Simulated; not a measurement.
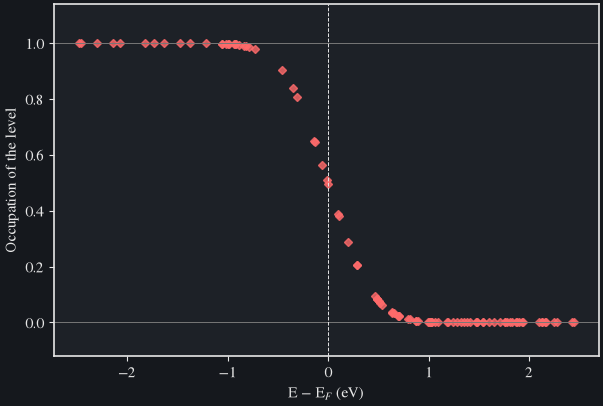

Occupations of the one-electron levels of the k mesh against their energy, from a run on Ga2SbN, space group P-4m2, 4 atoms in the cell, with the program.

Q: Which smearing scheme was used (Fermi-Dirac, Gaussian, Methfessel-Paxton or cold), and about what width?

A: Gaussian smearing with a width of 0.5 eV. The occupations stay between 0 and 1 and die off fast, as an error function; the slope at the Fermi level is 1/(√π × width).

Q: Is that width safe?

A: It is wide: energies, forces and moments pick up smearing errors, and small gaps get partly filled, so it should be reduced or extrapolated to zero width.

Timing: the run behind this (4 atoms in its input) needed 2.6 s of wall time on 4 threads of Arm Neoverse N1, with a peak memory of 0.36 GiB. The host was shared, so the time is rough. The program was a development build.
